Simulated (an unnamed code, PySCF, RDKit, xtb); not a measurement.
# Which structure has the formula CH4BInSi?

Task: start from the formula CH4BInSi, draw up candidate structures, narrow them down in stages, and characterise the one that lies lowest at 298.15 K.

The funnel: GFN2-xTB relaxations, single points with a density functional, relaxations at PBE0-D3(BJ)/def2-SVP, harmonic vibrations, and a last energy at a higher level. All values are calculated.

### 1 Drawing up candidates

A program enumerates the bonding patterns with one Lewis structure each (two rings at most, one unusual centre or charged pair), with their diastereomers. O–O, O–halogen and N–halogen bonds and N–N–N chains are not drawn. That gives 45 candidates.

c005 [BH]1[SiH]=[CH][InH]1; c011 [BH]1C=[SiH][InH]1; c021 [BH2][In]1[CH]=[SiH]1; c023 [CH3][In]1[B]=[SiH]1; c122 [SiH2]=[C]1[BH][InH]1; c149 C1[B]2[InH][Si@H]12; c171 [InH2][B]1C=[SiH]1; c184 [B]1=[SiH][CH2][InH]1; c208 [SiH2]1[B]2[InH][C@H]12; c264 B1[C@@H]2[InH][Si@H]12; c308 [InH2][C@@H]1B=[SiH]1; c323 [InH2][Si]1=BC1; c386 B[Si]#[C][InH2]; c408 [SiH3][In]1[B]=[CH]1; c423 B#[Si][CH2][InH2]; c425 BC#[Si][InH2]; c428 [BH2][InH][C]#[SiH]; c500 B[C]1=[SiH][InH]1; c504 [InH2][Si@@H]1B=C1; c508 [CH2]1[B]2[SiH2][In]12; c547 B=[Si]1[CH2][InH]1; c561 B1=[CH][InH][SiH2]1; c574 B=[Si]=[CH][InH2]; c588 B#[Si][InH][CH3]; c595 B=[C]1[SiH2][InH]1; c620 [BH2][InH][Si]#C; c648 B#C[SiH2][InH2]; c652 [BH]1[C@@H]2[SiH2][In]12; c681 C[Si]1=[B][InH]1; c696 [InH2][C]1=[SiH]B1; c698 B[Si]1=[CH][InH]1; c773 [InH2][Si]1=CB1; c783 [BH]1[Si@@H]2[CH2][In]12; c815 C#[Si][BH][InH2]; c820 B#[C][InH][SiH3]; c849 [InH2][C]1=B[SiH2]1; c859 B1[C@H]2[InH][Si@H]12; c890 [B]1=C[SiH2][InH]1; c910 C=[Si]=[B][InH2]; c912 [SiH2]=C=[B][InH2]; and 5 more.

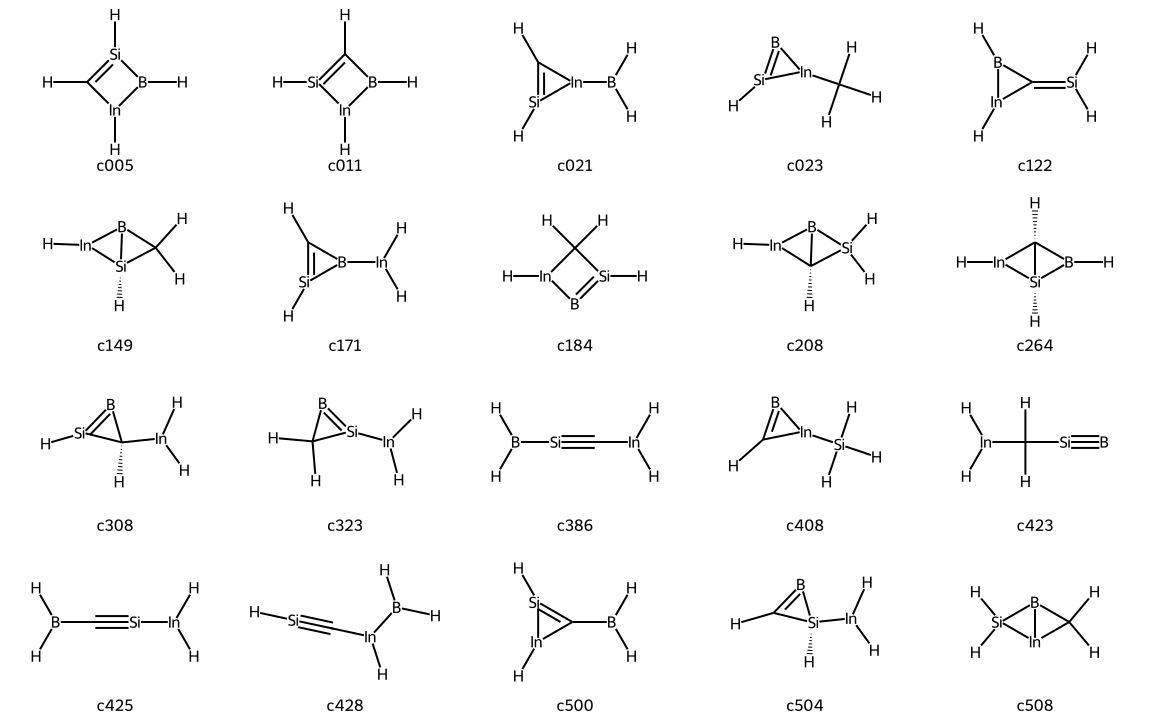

Structural formulas of the candidates (the first 20).

Candidates are built by distance geometry, with a force field where one applies, in up to four conformers (letters a to d). 6 starts with atoms placed at random are added, to find patterns that the rules miss.

### 2 First filter: tight binding

All 52 starts are relaxed the same way. One of them, c261 (atoms placed at random), in full:

start.xyz

```xyz
8
c261
C     -0.634910     0.915310     0.409370
B      1.027450     0.364130     1.943150
In     0.974920    -0.530010    -1.507660
Si     0.685930     2.043950    -0.243710
H      0.527850    -0.314760     1.190650
H     -1.135790     0.297120    -0.708420
H      0.012780     1.234730    -1.449260
H      2.083620     0.065180     0.770950
```

Launch:

```
$ xtb start.xyz --gfn 2 --opt
```

The program printed, shortened:

```text
* xtb version 6.7.1
[...]
          :  # basis functions                  32          :
[...]
          :  # electrons                        18          :
[...]
          :  Hamiltonian                  GFN2-xTB          :
[...]
          :  net charge                          0          :
          :  unpaired electrons                  0          :
[...]
   *** convergence criteria satisfied after 33 iterations ***
[...]
   *** GEOMETRY OPTIMIZATION CONVERGED AFTER 51 ITERATIONS ***
[...]
   *** convergence criteria satisfied after 3 iterations ***
[...]
         ::                     SUMMARY                     ::
         :::::::::::::::::::::::::::::::::::::::::::::::::::::
         :: total energy              -8.301958834016 Eh    ::
         :: gradient norm              0.000266789373 Eh/a0 ::
         :: HOMO-LUMO gap              1.671621651863 eV    ::
         ::.................................................::
         :: SCC energy                -8.382700189560 Eh    ::
         :: -> isotropic ES            0.035564969146 Eh    ::
         :: -> anisotropic ES          0.002214949429 Eh    ::
         :: -> anisotropic XC         -0.008701008918 Eh    ::
         :: -> dispersion             -0.006129610349 Eh    ::
         :: repulsion energy           0.080741355543 Eh    ::
         :: add. restraining           0.000000000000 Eh    ::
         :: total charge               0.000000000000 e     ::
         :::::::::::::::::::::::::::::::::::::::::::::::::::::
[...]
         9        2.0000           -0.2914121              -7.9297 (HOMO)
        10                         -0.2299811              -6.2581 (LUMO)
[...]
          | TOTAL ENERGY               -8.301958834016 Eh   |
          | GRADIENT NORM               0.000266789373 Eh/α |
          | HOMO-LUMO GAP               1.671621651863 eV   |
           -------------------------------------------------
[...]
```

### 3 The minima found

40 of the 52 relaxations converged; 6 ended on a minimum already found. 34 distinct structures remain, the lowest 22 here:

| label | start | SMILES after | spin | energy (kcal/mol) | note |
| --- | --- | --- | --- | --- | --- |
| c021a | drawn | [BH2][CH][SiH][In] ‡ | singlet | 0.0 | bonds changed |
| c620a | drawn | [BH2][CH][Si][InH] ‡ | singlet | 3.5 | bonds changed |
| c122a | drawn | [BH][C]([SiH3])[In] ‡ | singlet | 5.8 | bonds changed |
| c910a | drawn | [In][Si]1[BH2][CH2]1 ‡ | singlet | 6.4 | bonds changed |
| c768 | random | [In][Si]1[BH2][CH2]1 ‡ | singlet | 7.6 |  |
| c261 | random | [BH]1[CH2][In][SiH]1 ‡ | singlet | 8.5 |  |
| c815a | drawn | [BH3][Si]1[CH][In]1 ‡ | singlet | 8.9 | bonds changed |
| c425a | drawn | [BH2][C]([SiH2])[In] ‡ | singlet | 13.3 | bonds changed |
| c500a | drawn | [BH2][C]([SiH2])[In] ‡ | singlet | 13.8 | bonds changed |
| c817 | random and drawn | [BH][CH]1[SiH2][In]1 ‡ | singlet | 19.4 |  |
| c208a | drawn | [In][CH]1[BH][SiH2]1 ‡ | singlet | 23.4 | bonds changed |
| c149a | drawn | [CH2][BH][SiH][In] ‡ | singlet | 23.9 | bonds changed |
| c508a | drawn | [CH2][B][SiH2][In] ‡ | singlet | 29.4 | bonds changed |
| c652a | drawn | [BH][CH]1[SiH2][In]1 ‡ | singlet | 30.1 | bonds changed |
| c698a | drawn | [BH2][SiH][CH][In] ‡ | singlet | 32.6 | bonds changed |
| c890a | drawn | [SiH3][CH][B][In] ‡ | singlet | 38.2 | bonds changed |
| c770 | random | [CH3][B][Si][In].[H] ‡ | singlet | 38.2 | loosely bound |
| c547a | drawn | [BH][SiH][CH2][In] ‡ | singlet | 47.6 | bonds changed |
| c428a | drawn | [BH2][C][SiH].[InH] ‡ | singlet | 48.9 | fell apart |
| c783a | drawn | [BH][SiH][CH2][In] ‡ | singlet | 52.2 | bonds changed |
| c023a | drawn | [CH3][In]1[BH][Si]1 ‡ | singlet | 57.9 | bonds changed |
| c960a | drawn | [BH][Si][CH2].[H].[In] ‡ | singlet | 59.8 | loosely bound |

‡ marks the bonded skeleton alone, with all bonds drawn single: no Lewis structure was assigned that passes a check against the bond lengths.

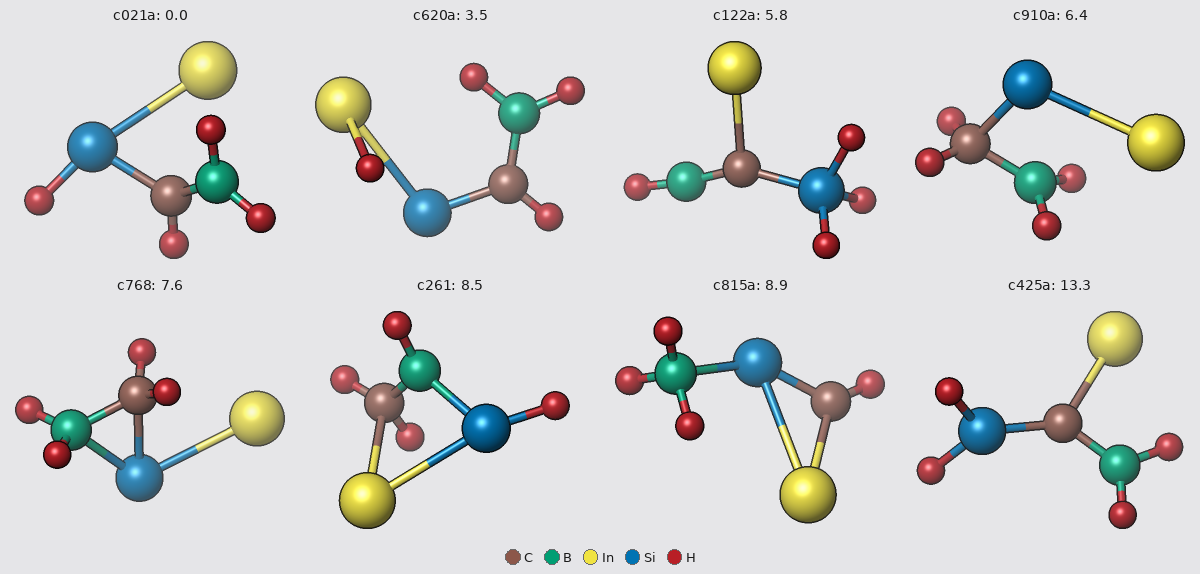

The 8 lowest minima that did not fall apart, with their GFN2-xTB energies in kcal/mol.

### 4 Single points on the low minima

A choice of the minima (the low ones first, few conformers of a pattern, up to a cap) and the lowest that fell apart get a single point at r2SCAN-D4/def2-SVP on the tight-binding geometry, and one at HF/STO-3G for comparison. The lowest singlets are also tried as triplets at the same geometry (label ending in t). Within 40 kcal/mol but not screened, among others: c770. The first, c021a:

input.yaml

```yaml
crystal:
  periodic: [false, false, false]
  atoms:
    - {symbol: C, position_ang: [-1.533502, -0.659237, -1.859934]}
    - {symbol: B, position_ang: [-0.592691, 0.437363, -2.184291]}
    - {symbol: In, position_ang: [-3.054580, 0.783072, -3.514366]}
    - {symbol: Si, position_ang: [-3.093130, -0.280363, -0.934662]}
    - {symbol: H, position_ang: [-0.971017, 1.592880, -2.113016]}
    - {symbol: H, position_ang: [0.522028, 0.267976, -2.531606]}
    - {symbol: H, position_ang: [-1.176438, -1.689994, -1.843730]}
    - {symbol: H, position_ang: [-3.069403, -1.266797, 0.209828]}
basis:
  gaussian:
    orbitals: def2-SVP
scf:
  lower_state_search: off
hamiltonian:
  xc: r2scan
  dispersion: d4
```

Launch:

```
$ dft run input.yaml --threads 1 --pin off --max-ram 2610MiB --events-out events.jsonl --progress --plain --runs-dir runs
```

The program printed, shortened:

```text
Warning: RAYON_NUM_THREADS=1 ignored (pool sized by the plan → 1); use --threads N
Functional definition: r2SCAN
  name "r2SCAN"
[...]
1056 factors; their error is unknown
[...]
mean field -14824.49501645 eV, -544.7901434510 hartree, gradient 8.7e-6 eV, S^2 0.000000; 0 other end points of the search recorded, 0 dependent functions left out
reference -14824.49502785 eV, -544.7901438698 hartree; 25, 25 occupied and 67, 67 virtual orbitals, 1056 factors
Total energy: -14824.54558175 eV, -544.7920016916 hartree
Checks for a lower state left out: stability, starts, cluster_reference, orbital_swaps, neighbouring_geometries, increment
```

It took 6.9 s on 1 thread of AMD EPYC (Zen 3), shared host.

Relative energies in kcal/mol, each column from its lowest structure that stays in one piece:

| label | SMILES | spin | GFN2-xTB | HF/STO-3G | r2SCAN-D4/def2-SVP |
| --- | --- | --- | --- | --- | --- |
| c122a | [BH][C]([SiH3])[In] ‡ | singlet | 5.8 | 3.5 | 0.0 |
| c208a | [In][CH]1[BH][SiH2]1 ‡ | singlet | 23.4 | 18.3 | 6.1 |
| c910a | [In][Si]1[BH2][CH2]1 ‡ | singlet | 6.4 | 0.0 | 8.2 |
| c508a | [CH2][B][SiH2][In] ‡ | singlet | 29.4 | 35.9 | 11.1 |
| c021a | [BH2][CH][SiH][In] ‡ | singlet | 0.0 | 11.7 | 11.7 |
| c910at | [In][Si]1[BH2][CH2]1 ‡ | triplet | – | – | 12.4 |
| c768 | [In][Si]1[BH2][CH2]1 ‡ | singlet | 7.6 | 8.7 | 16.5 |
| c425a | [BH2][C]([SiH2])[In] ‡ | singlet | 13.3 | 43.3 | 18.6 |
| c817 | [BH][CH]1[SiH2][In]1 ‡ | singlet | 19.4 | 28.1 | 18.9 |
| c500a | [BH2][C]([SiH2])[In] ‡ | singlet | 13.8 | 35.4 | 20.2 |
| c890a | [SiH3][CH][B][In] ‡ | singlet | 38.2 | 28.0 | 22.8 |
| c652a | [BH][CH]1[SiH2][In]1 ‡ | singlet | 30.1 | 49.5 | 23.9 |
| c261 | [BH]1[CH2][In][SiH]1 ‡ | singlet | 8.5 | 18.4 | 25.5 |
| c149a | [CH2][BH][SiH][In] ‡ | singlet | 23.9 | 51.8 | 29.6 |
| c815a | [BH3][Si]1[CH][In]1 ‡ | singlet | 8.9 | 54.1 | 31.5 |
| c698a | [BH2][SiH][CH][In] ‡ | singlet | 32.6 | 42.8 | 36.2 |
| c620a | [BH2][CH][Si][InH] ‡ | singlet | 3.5 | 85.1 | 54.2 |
| c122at | [BH][C]([SiH3])[In] ‡ | triplet | – | – | 62.9 |
| c208at | [In][CH]1[BH][SiH2]1 ‡ | triplet | – | – | 67.4 |
| c428a | [BH2][C][SiH].[InH] ‡ | singlet | 48.9 | 158.3 | 100.6 |

‡ marks the bonded skeleton alone, with all bonds drawn single: no Lewis structure was assigned that passes a check against the bond lengths.

Measured from c122a, GFN2-xTB misplaces c620a by 56 kcal/mol against r2SCAN-D4/def2-SVP, so minima dropped on its energies alone could hide the lowest isomer.

### 5 Refinement at PBE0-D3(BJ)/def2-SVP

6 candidates are relaxed at PBE0-D3(BJ)/def2-SVP (chosen among the lowest in one piece, with other spins of them). The first, c122a:

input.yaml

```yaml
crystal:
  periodic: [false, false, false]
  atoms:
    - {symbol: C, position_ang: [-1.006661, -0.195391, 1.082979]}
    - {symbol: B, position_ang: [-0.927840, -1.280357, 1.902145]}
    - {symbol: In, position_ang: [-3.120458, 0.812608, 1.436183]}
    - {symbol: Si, position_ang: [-0.267677, 0.910569, -0.188992]}
    - {symbol: H, position_ang: [0.974214, 1.590533, 0.234714]}
    - {symbol: H, position_ang: [-0.001934, 0.258308, -1.489177]}
    - {symbol: H, position_ang: [-0.988771, -2.171760, 2.634977]}
    - {symbol: H, position_ang: [-1.257952, 2.043069, -0.505992]}
basis:
  gaussian: {orbitals: def2-SVP}
hamiltonian: {xc: {name: PBE0}, dispersion: d3bj}
scf: {lower_state_search: "off"}
relax: {f_tol: 0.003}
```

Launch:

```
$ dft run input.yaml --threads 1 --pin off --max-ram 2610MiB --events-out events.jsonl --progress --plain --runs-dir runs
```

The program printed, shortened:

```text
Warning: RAYON_NUM_THREADS=1 ignored (pool sized by the plan → 1); use --threads N
[...]
Functional definition: PBE0
  name "PBE0"
[...]
1092 factors; integrals over basis functions are off by at most 3.6e-4 eV
[...]
mean field -14819.27838795 eV, -544.5984358895 hartree, gradient 1.5e-6 eV, S^2 0.000000; 0 other end points of the search recorded, 0 dependent functions left out
[...]
Atom 4 at     0.973548     1.648808     0.229579 Å, force     0.000263    -0.000291     0.000221 eV/Å
Atom 5 at    -0.000515     0.272532    -1.526886 Å, force     0.000048    -0.000315     0.000072 eV/Å
Atom 6 at    -1.094111    -2.161362     2.672514 Å, force    -0.000213    -0.001201     0.001105 eV/Å
Atom 7 at    -1.309841     1.990128    -0.459006 Å, force    -0.000041    -0.000044     0.000123 eV/Å
Dipole moment:    -0.365083     0.024965     0.183041 e Å
Checks for a lower state left out: stability, starts, cluster_reference, orbital_swaps, neighbouring_geometries, increment
```

It took 1.7 min on 1 thread of AMD EPYC (Zen 3), shared host.

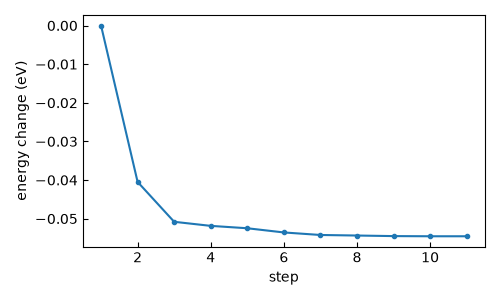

Energy along the run, all evaluated steps.

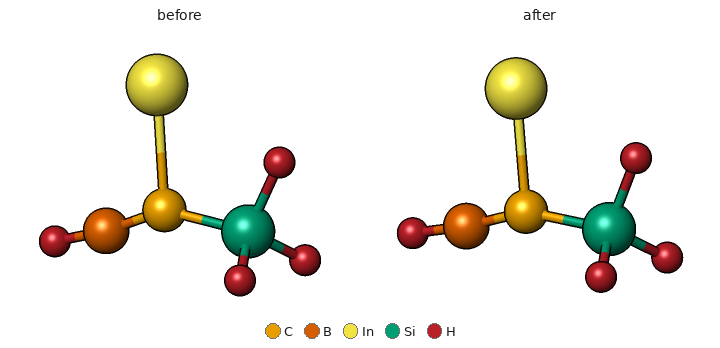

Before and after, at one scale.

After the run. Bond lengths: C1–B2 1.358 Å, C1–In3 2.331 Å, C1–Si4 1.816 Å, Si4–H5 1.496 Å, Si4–H6 1.496 Å, B2–H7 1.190 Å, Si4–H8 1.521 Å. Angles: B2–C1–In3 101.4°, B2–C1–Si4 157.8°, In3–C1–Si4 100.8°, C1–B2–H7 174.8°, C1–Si4–H5 114.0°, C1–Si4–H6 114.0°, C1–Si4–H8 107.3°, H5–Si4–H6 109.0°, H5–Si4–H8 106.0°, H6–Si4–H8 106.0°.

### 6 The relaxed candidates

| label | spin | r2SCAN-D4/def2-SVP (kcal/mol) | PBE0-D3(BJ)/def2-SVP, relaxed (kcal/mol) | time | note |
| --- | --- | --- | --- | --- | --- |
| c910a | singlet | 8.2 | 0.0 | 96 s | rearranged to [CH2]1[BH2]2[In][Si]12 ‡ |
| c122a | singlet | 0.0 | 0.7 | 1.7 min |  |
| c021a | singlet | 11.7 | 2.5 | 5.1 min |  |
| c208a | singlet | 6.1 | 3.3 | 95 s | rearranged to [BH]1[CH]2[In][SiH2]12 ‡ |
| c910at | triplet | 12.4 | 6.7 | 6.7 min | rearranged to BC[Si][In] |
| c508a | singlet | 11.1 | 10.0 | 1.8 min |  |

‡ marks the bonded skeleton alone, with all bonds drawn single: no Lewis structure was assigned that passes a check against the bond lengths.

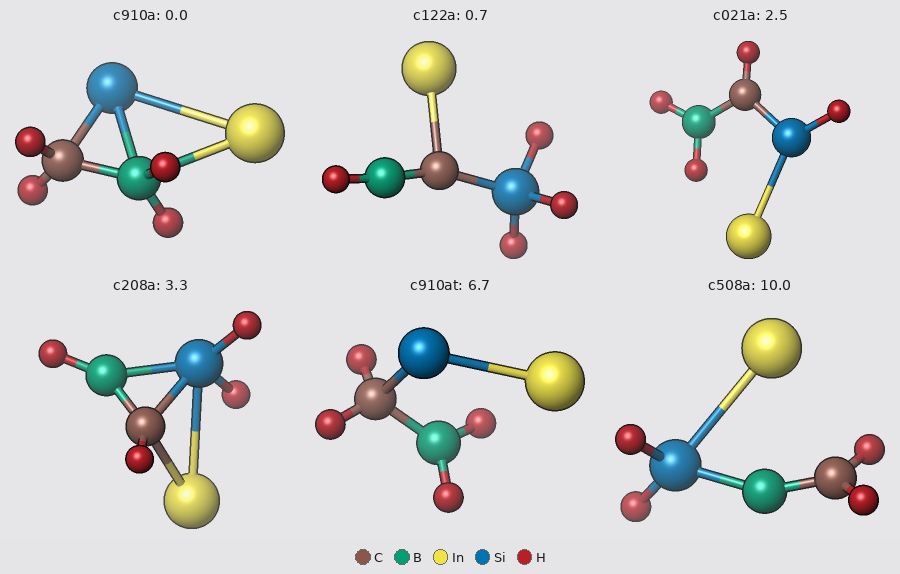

The relaxed structures, with energies at PBE0-D3(BJ)/def2-SVP in kcal/mol.

### 7 Vibrations and thermal terms

The lowest few in one piece go on as finalists (c910at, c508a drop out). Harmonic vibrations at PBE0-D3(BJ)/def2-SVP test each finalist and give the zero-point energy and the thermal terms. The first, c910a:

input.yaml

```yaml
crystal:
  periodic: [false, false, false]
  atoms:
    - symbol: C
      position_ang: [0.247924, -0.071889, 0.870563]
    - symbol: B
      position_ang: [-1.079414, 0.305360, 0.153625]
    - symbol: In
      position_ang: [-3.415891, 0.963769, 0.681870]
    - symbol: Si
      position_ang: [-0.982051, 0.271575, 2.299459]
    - symbol: H
      position_ang: [0.602801, -1.112603, 0.873075]
    - symbol: H
      position_ang: [1.095186, 0.628902, 0.878133]
    - symbol: H
      position_ang: [-1.233375, 1.430854, -0.336182]
    - symbol: H
      position_ang: [-1.798807, -0.570333, -0.342338]
basis:
  gaussian: {orbitals: def2-SVP}
magnetization: {spin_polarized: false, initial_magnetization: 0}
hamiltonian: {xc: pbe0, dispersion: d3bj}
scf: {lower_state_search: off}
phonons: {}
```

Launch:

```
$ dft run input.yaml --threads 1 --pin off --max-ram 2610MiB --events-out events.jsonl --progress --plain --runs-dir runs
```

The program printed, shortened:

```text
Warning: RAYON_NUM_THREADS=1 ignored (pool sized by the plan → 1); use --threads N
[... 2 set-up lines as earlier in the session ...]
[...]
1089 factors; integrals over basis functions are off by at most 3.3e-4 eV
[...]
mean field -14819.36685880 eV, -544.6016871333 hartree, gradient 2.3e-6 eV, S^2 0.000000; 0 other end points of the search recorded, 0 dependent functions left out
[...]
Atom 6 at    -1.233375     1.430854    -0.336182 Å, force    -0.000034     0.000065     0.000013 eV/Å
Atom 7 at    -1.798807    -0.570333    -0.342338 Å, force    -0.000114    -0.000055     0.000059 eV/Å
Dipole moment:    -0.158470     0.044333     0.120183 e Å
Vibrations: 116.00 156.32 249.69 449.94 453.81 566.70 572.43 611.03 804.06 880.22 989.57 1029.30 1139.11 1359.56 2370.97 2418.25 3103.68 3180.05 cm⁻¹, zero-point energy 1.267782 eV
Checks for a lower state left out: stability, starts, cluster_reference, orbital_swaps, neighbouring_geometries, increment
```

It took 6.8 min on 1 thread of AMD EPYC (Zen 3), shared host.

### 8 Zero-point energy and free-energy terms

At 298.15 K and 1 atm, ideal gas, rigid rotor and harmonic oscillator:

| label | SMILES | spin | point group | lowest mode (cm⁻¹) | zero-point (kcal/mol) | G − E (kcal/mol) |
| --- | --- | --- | --- | --- | --- | --- |
| c910a | [CH2]1[BH2]2[In][Si]12 ‡ | singlet | Cs | 116 | 29.2 | 9.8 |
| c122a | [BH][C]([SiH3])[In] ‡ | singlet | Cs | 97 | 26.1 | 5.9 |
| c021a | [BH2][CH][SiH][In] ‡ | singlet | Cs | 40 | 27.6 | 7.2 |
| c208a | [BH]1[CH]2[In][SiH2]12 ‡ | singlet | C1 | 127 | 27.2 | 7.6 |

Chiral structures get −RT ln 2 for their mirror image.

‡ marks the bonded skeleton alone, with all bonds drawn single: no Lewis structure was assigned that passes a check against the bond lengths.

### 9 The final energy

Each finalist gets a single point at CCSD(T)/def2-SVP + MP2/def2-TZVPP - MP2/def2-SVP.

c910a, CCSD(T)/def2-SVP:

input.yaml

```yaml
crystal:
  periodic: [false, false, false]
  atoms:
    - {symbol: C, position_ang: [0.247924, -0.071889, 0.870563]}
    - {symbol: B, position_ang: [-1.079414, 0.305360, 0.153625]}
    - {symbol: In, position_ang: [-3.415891, 0.963769, 0.681870]}
    - {symbol: Si, position_ang: [-0.982051, 0.271575, 2.299459]}
    - {symbol: H, position_ang: [0.602801, -1.112603, 0.873075]}
    - {symbol: H, position_ang: [1.095186, 0.628902, 0.878133]}
    - {symbol: H, position_ang: [-1.233375, 1.430854, -0.336182]}
    - {symbol: H, position_ang: [-1.798807, -0.570333, -0.342338]}
basis:
  gaussian: {orbitals: def2-SVP}
correlation: {method: ccsd_t, frozen_orbitals: {Si: 5, C: 1, H: 0, In: 4, B: 1}}
```

Launch:

```
$ dft run input.yaml --threads 1 --pin off --max-ram 2610MiB --events-out events.jsonl --progress --plain --runs-dir runs
```

The program printed, shortened:

```text
Warning: RAYON_NUM_THREADS=1 ignored (pool sized by the plan → 1); use --threads N
Functional definition: HF
  name "HF"
[...]
1003 factors; integrals over basis functions are off by at most 1.2e-3 eV
[...]
mean field -14770.94116298 eV, -542.8220756359 hartree, gradient 2.1e-6 eV, S^2 0.000000; 4 other end points of the search recorded, 0 dependent functions left out; unrestricted orbitals would lower it
11 core orbitals not correlated: weight in the atoms' cores, before any rotation towards them, 1.000 or more for the frozen orbitals, at most 0.000 for the correlated occupied ones
reference -14770.94116298 eV, -542.8220756359 hartree; 14, 14 occupied and 67, 67 virtual orbitals, 1003 factors
second order -10.77230137 eV of doubles, -0.00000000 eV of singles
cycle   1  -11.58402660 eV  change   -8.1e-1 eV  update   1.1e-1
[...]
cycle   9  -12.11536999 eV  change   -1.4e-5 eV  update   3.4e-5
perturbative correction -0.50963841 eV, -0.0187288661 hartree
Total energy: -14783.56617138 eV, -543.2860361372 hartree
```

Run time: 29 s. Hardware: 1 thread of AMD EPYC (Zen 3), shared host.

[end of part 1 of 2]
